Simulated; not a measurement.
Single-point calculation of CH4ClFN2Si (charge −1)

The run: single-point calculation of CH4ClFN2Si, charge −1, multiplicity 2. Method and program: UKS wPBEh/def2-TZVPD.

The geometry comes from this level: PBE0-D4/def2-TZVP.

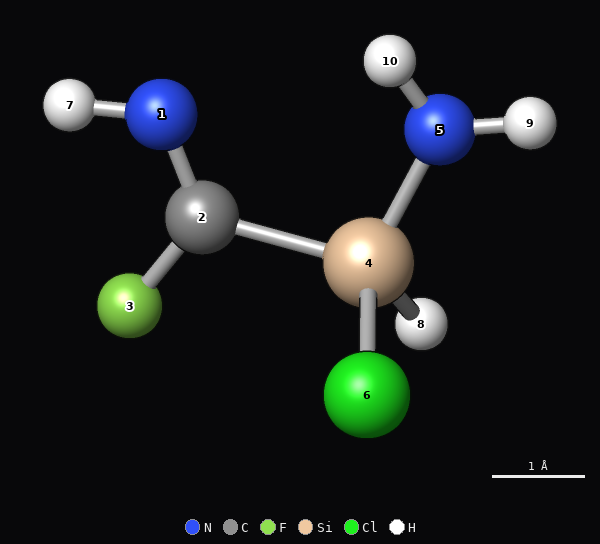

*The input geometry (ball-and-stick view, seen at a tilt; atoms are numbered from 1 in the order of the input).*

Bond lengths as drawn: Cl–Si 2.06 Å, C–F 1.35 Å, C–N 1.25 Å, C–Si 1.89 Å, H–N 1.01 to 1.02 Å, H–Si 1.48 Å and N–Si 1.69 Å.

Input:
```yaml
crystal:
  periodic: [false, false, false]
  atoms:
    - {symbol: N, position_ang: [1.536713, -1.057103, -0.197726]}
    - {symbol: C, position_ang: [0.527786, -0.706507, -0.841859]}
    - {symbol: F, position_ang: [0.314522, -1.091413, -2.122636]}
    - {symbol: Si, position_ang: [-0.793217, 0.440129, -0.114685]}
    - {symbol: N, position_ang: [-0.436302, 0.493304, 1.532012]}
    - {symbol: Cl, position_ang: [-0.624031, 2.214649, -1.150449]}
    - {symbol: H, position_ang: [2.170006, -1.648294, -0.738475]}
    - {symbol: H, position_ang: [-2.163049, -0.037432, -0.385136]}
    - {symbol: H, position_ang: [-0.960898, 1.032549, 2.198856]}
    - {symbol: H, position_ang: [0.511569, 0.309018, 1.823098]}
basis:
  gaussian: {orbitals: def2-TZVPD}
total_charge: -1
magnetization: {spin_polarized: true, initial_magnetization: 1}
hamiltonian: {xc: {name: wPBEh}}
multiplicity: 3
output: {forces: true}
```

Hardware: 4 threads of Intel Xeon, 15 GiB of memory available, shared host.

Command:
```bash
dft run in.yaml --threads 4 --pin off --events-out ev --progress --plain --max-ram 10444MiB
```

Output:
```
Error: YAML parse error: error: line 19 column 1: unknown field `multiplicity`, expected one of crystal, accuracy, basis, kpoints, hamiltonian, magnetization, projection, total_charge, correlation, batch, efield, external_charges, scf, relax, neb, saddle, md, ramp, phonons, dielectric, real_time, elastic, magnetic_configurations, gw, evaluate, workflow, output, checkpoint, execution
  --> <input>:19:1
   |
17 | magnetization: {spin_polarized: true, initial_magnetization: 1}
18 | hamiltonian: {xc: {name: wPBEh}}
19 | multiplicity: 3
   | ^ unknown field `multiplicity`, expected one of crystal, accuracy, basis, kpoints, hamiltonian, magnetization, projection, total_charge, correlation, batch, efield, external_charges, scf, relax, neb, saddle, md, ramp, phonons, dielectric, real_time, elastic, magnetic_configurations, gw, evaluate, workflow, output, checkpoint, execution
20 | output: {forces: true}
   |
```

What the run reported:

- outcome: refused by the program

Diagnosis:

The input was spoiled on purpose: key. The program refused the input: “YAML parse error: error: line 19 column 1: unknown field `multiplicity`, expected one of crystal, accuracy, basis, kpoints, hamiltonian, magnetization, projection, total_charge, correlation, batch, efield, external_charges, scf, relax, neb, saddle, md, ramp, phonons, dielectric, real_time, elastic, …”

The run behind this (10 atoms in its input) lasted 0.05 s of wall time on 4 threads of Intel Xeon 6975P-C. The machine was shared with other jobs. The program was a development build.
